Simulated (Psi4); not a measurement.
# Geometry relaxation, with input and output: C2HF3Ti (part 1 of 3)

The run: geometry relaxation of C2HF3Ti, SMILES C#[C][Ti]([F])([F])[F]. Method and program: PBE0/def2-TZVP, RKS, dispersion D4 (Psi4 1.11).

The run did not end well.

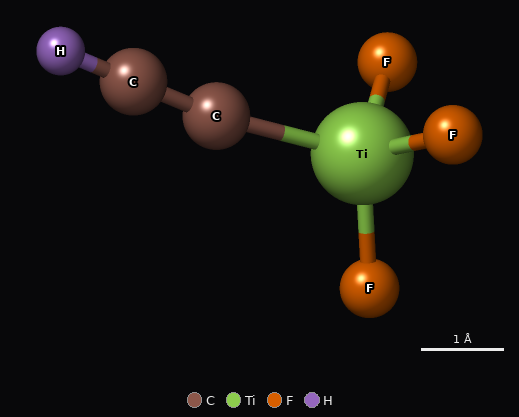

*The input geometry (ball-and-stick view, seen at a tilt). Sticks mark near contacts.*

Bond lengths as drawn: C–C 1.23 Å, C–H 1.08 Å, C–Ti 2.00 Å and F–Ti 1.73 to 1.75 Å.

The input (input.inp):
```
memory 3300 mb

molecule geom {
  0 1
  C      0.159882    -1.500108     1.444965
  C     -0.005591    -0.662667     0.565153
  Ti    -0.024604     0.813203    -0.790810
  F     -1.208683     0.547075    -2.045202
  F      1.553946     0.801660    -1.498267
  F     -0.305382     2.294780     0.079919
  H      0.310844    -2.235658     2.220373
  symmetry c1
}

set {
  basis                   def2-TZVP
  scf_type                df
  geom_maxiter            80
  max_force_g_convergence 0.0002
}

opt("pbe0-d4")
```

Launched with:
```bash
psi4 -n 2 input.inp input.out
```

The program's output:
```
Psi4 1.11 release

gradient() will perform analytic gradient computation.

   => Loading Basis Set <=

    Name: DEF2-TZVP
    Role: ORBITAL
    Keyword: BASIS

   => PBE0-D4(BJ,EEQ)ATM: Empirical Dispersion <=

        a1 =       0.400856
        a2 =       5.029288
       alp =      16.000000
        s6 =       1.000000
        s8 =       1.200655
        s9 =       1.000000
        ga =       3.000000
        gc =       2.000000
        wf =       6.000000

         ---------------------------------------------------------
                                   SCF
                              RKS Reference
                        2 Threads,   3147 MiB Core
         ---------------------------------------------------------

  ==> Geometry <==

    Molecular point group: c1
    Full point group: C1

    Geometry (in Angstrom), charge = 0, multiplicity = 1:

       Center              X                  Y                   Z               Mass
    ------------   -----------------  -----------------  -----------------  -----------------
         C            0.146471308035    -2.115770361454     2.040270013202    12.000000000000
         C           -0.019001691965    -1.278329361454     1.160458013202    12.000000000000
         TI          -0.038014691965     0.197540638546    -0.195504986798    47.947941980000
         F           -1.222093691965    -0.068587361454    -1.449896986798    18.998403162730
         F            1.540535308035     0.185997638546    -0.902961986798    18.998403162730
         F           -0.318792691965     1.679117638546     0.675224013202    18.998403162730
         H            0.297433308035    -2.851320361454     2.815678013202     1.007825032230

  Running in c1 symmetry.

  Rotational constants: A =      0.10919  B =      0.06153  C =      0.06049 [cm^-1]
  Rotational constants: A =   3273.32671  B =   1844.52374  C =   1813.32591 [MHz]
  Nuclear repulsion =  356.775210750223835

  Charge       = 0
  Multiplicity = 1
  Electrons    = 62
  Nalpha       = 31
  Nbeta        = 31

  ==> Algorithm <==

  SCF Algorithm Type is DF.
  DIIS enabled.
  MOM disabled.
  Fractional occupation disabled.
  Guess Type is SAD.
  Energy threshold   = 1.00e-08
  Density threshold  = 1.00e-08
  Integral threshold = 1.00e-12

  ==> Primary Basis <==

  Basis Set: DEF2-TZVP
    Blend: DEF2-TZVP
    Number of shells: 74
    Number of basis functions: 206
    Number of Cartesian functions: 238
    Spherical Harmonics?: true
    Max angular momentum: 3

  ==> DFT Potential <==

   => LibXC <=

    Version 7.1.2

   => Composite Functional: PBE0-D4BJEEQATM <=

    PBE0-d4bjeeqatm Hyb-GGA Exchange-Correlation Functional

    Deriv               =              1
    GGA                 =           TRUE
    Meta                =          FALSE

    Exchange Hybrid     =           TRUE
    MP2 Hybrid          =          FALSE

   => Exchange Functionals <=

    0.7500   Perdew, Burke & Ernzerhof

   => Exact (HF) Exchange <=

    0.2500               HF

   => Correlation Functionals <=

    1.0000   Perdew, Burke & Ernzerhof

   => LibXC Density Thresholds  <==

    XC_HYB_GGA_XC_PBEH:  1.00E-15

   => Molecular Quadrature <=

    Radial Scheme          =       TREUTLER
    Pruning Scheme         =           NONE
    Nuclear Scheme         =       TREUTLER

    Blocking Scheme        =         OCTREE
    BS radius alpha        =              1
    Pruning alpha          =              1
    Radial Points          =             75
    Spherical Points       =            302
    Total Points           =         152895
    Total Blocks           =           1220
    Max Points             =            256
    Max Functions          =            189
    Weights Tolerance      =       1.00E-15

   => Loading Basis Set <=

    Name: (DEF2-TZVP AUX)
    Role: JKFIT
    Keyword: DF_BASIS_SCF

  ==> Integral Setup <==

  DFHelper Memory: AOs need 0.208 GiB; user supplied 1.739 GiB.
  SCF_SUBTYPE=INCORE selected. In-core MEM_DF algorithm will be used.
  Using in-core AOs.

  ==> MemDFJK: Density-Fitted J/K Matrices <==

    J tasked:                   Yes
    K tasked:                   Yes
    wK tasked:                   No
    Memory [MiB]:              1781
    Algorithm:                 Core
    Schwarz Cutoff:           1E-12
    Mask sparsity (%):       8.4221
    Fitting Condition:        1E-10

   => Auxiliary Basis Set <=

  Basis Set: (DEF2-TZVP AUX)
    Blend: DEF2-UNIVERSAL-JKFIT
    Number of shells: 189
    Number of basis functions: 663
    Number of Cartesian functions: 854
    Spherical Harmonics?: true
    Max angular momentum: 6

  Cached 100.0% of DFT collocation blocks in 0.566 [GiB].

  Minimum eigenvalue in the overlap matrix is 3.2943008979E-05.
  Reciprocal condition number of the overlap matrix is 5.4337476598E-06.
    Using symmetric orthogonalization.

  ==> Pre-Iterations <==

  SCF Guess: Superposition of Atomic Densities via on-the-fly atomic UHF (no occupation information).

   -------------------------
    Irrep   Nso     Nmo
   -------------------------
     A        206     206
   -------------------------
    Total     206     206
   -------------------------

  ==> Iterations <==

                           Total Energy        Delta E     RMS |[F,P]|

   @DF-RKS iter SAD: -1224.15399393741018   -1.22415e+03   0.00000e+00
   @DF-RKS iter   1: -1225.10304278656804   -9.49049e-01   5.11179e-03 DIIS/ADIIS
   @DF-RKS iter   2: -1214.06025158215220    1.10428e+01   2.75174e-02 DIIS/ADIIS
   @DF-RKS iter   3: -1225.23389889329724   -1.11736e+01   4.77038e-03 DIIS/ADIIS
   @DF-RKS iter   4: -1225.44818642549785   -2.14288e-01   2.02612e-03 DIIS/ADIIS
   @DF-RKS iter   5: -1225.54558662269483   -9.74002e-02   3.21101e-04 DIIS/ADIIS
   @DF-RKS iter   6: -1225.54607072237309   -4.84100e-04   2.78675e-04 DIIS/ADIIS
   @DF-RKS iter   7: -1225.54762050297745   -1.54978e-03   3.95256e-05 DIIS
   @DF-RKS iter   8: -1225.54765034401566   -2.98410e-05   5.69145e-06 DIIS
   @DF-RKS iter   9: -1225.54765097695099   -6.32935e-07   2.97123e-06 DIIS
   @DF-RKS iter  10: -1225.54765109840309   -1.21452e-07   1.35354e-06 DIIS
   @DF-RKS iter  11: -1225.54765113247367   -3.40706e-08   1.99806e-07 DIIS
   @DF-RKS iter  12: -1225.54765113317922   -7.05541e-10   5.73812e-08 DIIS
   @DF-RKS iter  13: -1225.54765113323924   -6.00267e-11   1.01704e-08 DIIS
   @DF-RKS iter  14: -1225.54765113324220   -2.95586e-12   9.21403e-09 DIIS
  Energy and wave function converged.

  ==> Post-Iterations <==

   Electrons on quadrature grid:
      Ntotal   =   62.0000372397 ; deviation = 3.724e-05

    Orbital Energies [Eh]
    ---------------------

    Doubly Occupied:

       1A   -179.231081     2A    -24.791497     3A    -24.788816
       4A    -24.787871     5A    -20.127185     6A    -16.806316
       7A    -16.806154     8A    -16.805514     9A    -10.266159
      10A    -10.238223    11A     -2.529986    12A     -1.640420
      13A     -1.639089    14A     -1.623107    15A     -1.211461
      16A     -1.198857    17A     -1.196600    18A     -0.788295
      19A     -0.578830    20A     -0.510351    21A     -0.508844
      22A     -0.498545    23A     -0.488995    24A     -0.487903
      25A     -0.473628    26A     -0.461341    27A     -0.460887
      28A     -0.452097    29A     -0.421965    30A     -0.327287
      31A     -0.326778

    Virtual:

      32A     -0.121420    33A     -0.119996    34A     -0.069995
      35A     -0.066155    36A     -0.063470    37A      0.007223
      38A      0.034839    39A      0.036406    40A      0.067474
      41A      0.103130    42A      0.126396    43A      0.127338
      44A      0.129140    45A      0.130172    46A      0.145449
      47A      0.170535    48A      0.172339    49A      0.196494
      50A      0.269342    51A      0.288359    52A      0.290649
      53A      0.330117    54A      0.376831    55A      0.397793
      56A      0.400597    57A      0.471123    58A      0.475012
      59A      0.487577    60A      0.539665    61A      0.549091
      62A      0.570230    63A      0.574028    64A      0.582326
      65A      0.607072    66A      0.635436    67A      0.655364
      68A      0.656085    69A      0.675447    70A      0.692655
      71A      0.704954    72A      0.749102    73A      0.775976
      74A      0.783304    75A      0.835836    76A      0.844955
      77A      0.867414    78A      0.941022    79A      0.958422
      80A      0.968461    81A      0.996878    82A      1.007280
      83A      1.058735    84A      1.085989    85A      1.095361
      86A      1.246019    87A      1.274769    88A      1.278086
      89A      1.286916    90A      1.318047    91A      1.449951
      92A      1.472184    93A      1.476037    94A      1.509801
      95A      1.512391    96A      1.561623    97A      1.610210
      98A      1.625302    99A      1.634009   100A      1.734336
     101A      1.747804   102A      1.797355   103A      1.881139
     104A      1.890539   105A      1.903523   106A      1.910506
     107A      1.911460   108A      1.922512   109A      1.988847
     110A      2.015082   111A      2.032689   112A      2.040405
     113A      2.057195   114A      2.104072   115A      2.301733
     116A      2.318289   117A      2.328180   118A      2.376175
     119A      2.395032   120A      2.406438   121A      2.418201
     122A      2.434606   123A      2.465356   124A      2.512320
     125A      2.513660   126A      2.540158   127A      2.542021
     128A      2.640931   129A      2.735243   130A      2.746356
     131A      2.775041   132A      2.816977   133A      2.832977
     134A      2.875270   135A      2.908974   136A      2.909309
     137A      2.981427   138A      2.981957   139A      3.077382
     140A      3.106640   141A      3.109788   142A      3.129158
     143A      3.132012   144A      3.279676   145A      3.299466
     146A      3.306027   147A      3.323594   148A      3.326040
     149A      3.344009   150A      3.414736   151A      3.569210
     152A      3.575915   153A      3.696043   154A      3.710176
     155A      3.749548   156A      3.831188   157A      3.843106
     158A      4.158331   159A      4.204150   160A      4.278303
     161A      4.317905   162A      4.624290   163A      4.631771
     164A      4.856630   165A      5.200401   166A      6.833772
     167A      6.839607   168A      6.841604   169A      6.852641
     170A      6.853115   171A      6.853847   172A      6.855677
     173A      6.856116   174A      6.856716   175A      6.857013
     176A      6.857684   177A      6.864901   178A      6.888103
     179A      6.892067   180A      6.907665   181A      6.938135
     182A      6.939661   183A      6.966065   184A      7.025936
     185A      7.034612   186A      7.051020   187A      8.243695
     188A      8.257240   189A      8.259071   190A      8.297564
     191A      8.298616   192A      8.337621   193A      8.434342
     194A      8.436923   195A      8.444433   196A      8.451534
     197A      8.522552   198A      8.537859   199A      8.793401
     200A      8.871900   201A      8.890799   202A     22.063888
     203A     22.718558   204A     56.987691   205A     57.056265
     206A     57.072157

    Final Occupation by Irrep:
              A
    DOCC [    31 ]
    NA   [    31 ]
    NB   [    31 ]

  @DF-RKS Final Energy: -1225.54765113324220

   => Energetics <=

    Nuclear Repulsion Energy =            356.7752107502238346
    One-Electron Energy =               -2394.6252365484442635
    Two-Electron Energy =                 875.8997063428304273
    DFT Exchange-Correlation Energy =     -63.5927903000193453
    Empirical Dispersion Energy =          -0.0045413778330672
    VV10 Nonlocal Energy =                  0.0000000000000000
    Total Energy =                      -1225.5476511332421978

Computation Completed

Properties will be evaluated at   0.000000,   0.000000,   0.000000 [a0]

Properties computed using the SCF density matrix

 Multipole Moments:

 ------------------------------------------------------------------------------------
     Multipole            Electronic (a.u.)      Nuclear  (a.u.)        Total (a.u.)
 ------------------------------------------------------------------------------------

 L = 1.  Multiply by 2.5417464519 to convert [e a0] to [Debye]
 Dipole X            :         -0.3772316            0.4209707            0.0437391
 Dipole Y            :          4.6143484           -5.1046669           -0.4903186
 Dipole Z            :         -4.4425128            4.9515016            0.5089889
 Magnitude           :                                                    0.7080925

 ------------------------------------------------------------------------------------

	total time  =         12 seconds =       0.20 minutes

         ------------------------------------------------------------
                                   SCF GRAD
         ------------------------------------------------------------

  ==> Geometry <==

    Molecular point group: c1
    Full point group: C1

    Geometry (in Angstrom), charge = 0, multiplicity = 1:

       Center              X                  Y                   Z               Mass
    ------------   -----------------  -----------------  -----------------  -----------------
         C            0.146471308035    -2.115770361454     2.040270013202    12.000000000000
         C           -0.019001691965    -1.278329361454     1.160458013202    12.000000000000
         TI          -0.038014691965     0.197540638546    -0.195504986798    47.947941980000
         F           -1.222093691965    -0.068587361454    -1.449896986798    18.998403162730
         F            1.540535308035     0.185997638546    -0.902961986798    18.998403162730
         F           -0.318792691965     1.679117638546     0.675224013202    18.998403162730
         H            0.297433308035    -2.851320361454     2.815678013202     1.007825032230

  Nuclear repulsion =  356.775210750223835

  ==> Basis Set <==

  Basis Set: DEF2-TZVP
    Blend: DEF2-TZVP
    Number of shells: 74
    Number of basis functions: 206
    Number of Cartesian functions: 238
    Spherical Harmonics?: true
    Max angular momentum: 3

  ==> DFJKGrad: Density-Fitted SCF Gradients <==

    Gradient:                    1
    J tasked:                  Yes
    K tasked:                  Yes
    wK tasked:                  No
    Integrals threads:           2
    Memory [MiB]:             2360
    Schwarz Cutoff:          1E-12
    Fitting Condition:       1E-10

   => Auxiliary Basis Set <=

  Basis Set: (DEF2-TZVP AUX)
    Blend: DEF2-UNIVERSAL-JKFIT
    Number of shells: 189
    Number of basis functions: 663
    Number of Cartesian functions: 854
    Spherical Harmonics?: true
    Max angular momentum: 6

   => Molecular Quadrature <=

    Radial Scheme          =       TREUTLER
    Pruning Scheme         =           NONE
    Nuclear Scheme         =       TREUTLER

    Blocking Scheme        =         OCTREE
    BS radius alpha        =              1
    Pruning alpha          =              1
    Radial Points          =             75
    Spherical Points       =            302
    Total Points           =         152895
    Total Blocks           =           1220
    Max Points             =            256
    Max Functions          =            189
    Weights Tolerance      =       1.00E-15

  -Total Gradient:
     Atom            X                  Y                   Z
    ------   -----------------  -----------------  -----------------
       1        0.001999574731    -0.009528908594     0.010182418873
       2       -0.002266686042     0.016095888950    -0.016321421986
       3        0.002049508956     0.000528433316    -0.000888940727
       4       -0.000069740376     0.000088741959    -0.003003214662
       5       -0.004032943369    -0.001592146075     0.002059806456
       6        0.000470566329    -0.000060922413     0.001739621884
[... cut ...]
	   Step    Total Energy     Delta E     Max Force     RMS Force      Max Disp      RMS Disp
	----------------------------------------------------------------------------------------------
	  Convergence Criteria              o    2.00e-04 *             o             o             o
	----------------------------------------------------------------------------------------------
	    70   -1225.54843156    4.12e-08 o    2.09e-02      5.63e-03 o    9.98e-04 o    2.50e-04 o  ~
	----------------------------------------------------------------------------------------------

Next Geometry in Ang
	Fragment 1 (Ang)
```

Run time: the Psi4 run behind this (7 atoms in its input) lasted 17 min of wall time on 2 threads of Intel Xeon Platinum 8259CL (Skylake/Cascade Lake). The host was shared, so the time is rough.
